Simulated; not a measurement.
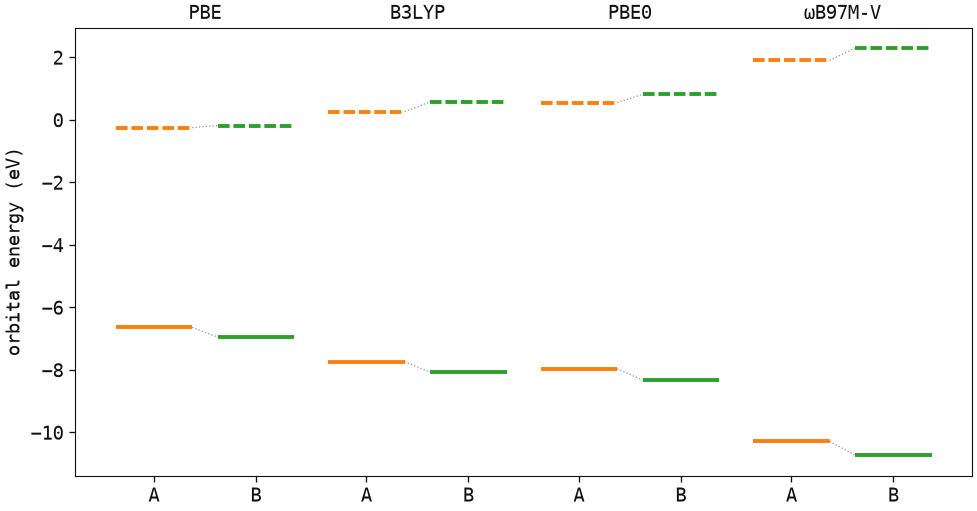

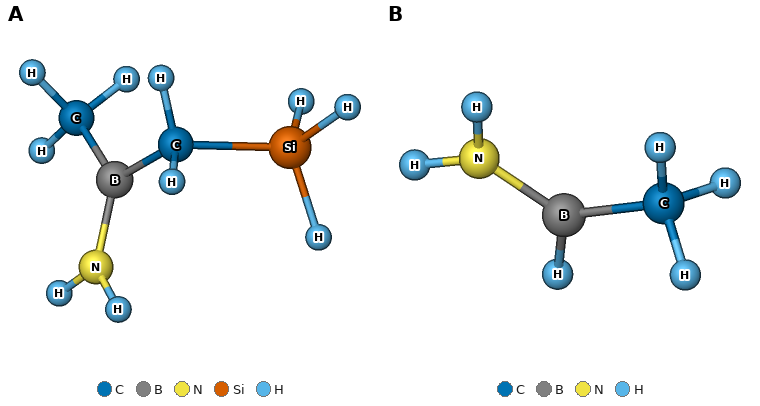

One change: A, C₂H₁₀BNSi (SMILES CB(N)C[SiH3]), becomes B, CH₆BN (SMILES CBN). CH₅Si (bound through C) on B is replaced by H. HOMO (solid) and LUMO (dashed) computed in def2-TZVPP at PBE0-D4/def2-TZVP geometries, both minima by their frequencies, gas phase. Empty levels above zero depend strongly on the basis.

**What does the change do to HOMO and LUMO?**

PBE: the HOMO falls by 0.31 eV, the LUMO rises by 0.06 eV, and the separation goes from 6.39 to 6.77 eV. B3LYP: the HOMO falls by 0.34 eV, the LUMO rises by 0.31 eV, and the separation goes from 8.00 to 8.65 eV. PBE0: the HOMO falls by 0.35 eV, the LUMO rises by 0.26 eV, and the separation goes from 8.52 to 9.14 eV. ωB97M-V: the HOMO falls by 0.45 eV, the LUMO rises by 0.39 eV, and the separation goes from 12.19 to 13.02 eV.

**Do the functionals agree on the effect?**

They agree on the direction for both levels; the HOMO shift lies between −0.45 and −0.31 eV and the LUMO shift between 0.06 and 0.39 eV, while the separations themselves differ by up to 6.3 eV between functionals.

Caveats: one conformer of each flexible molecule.
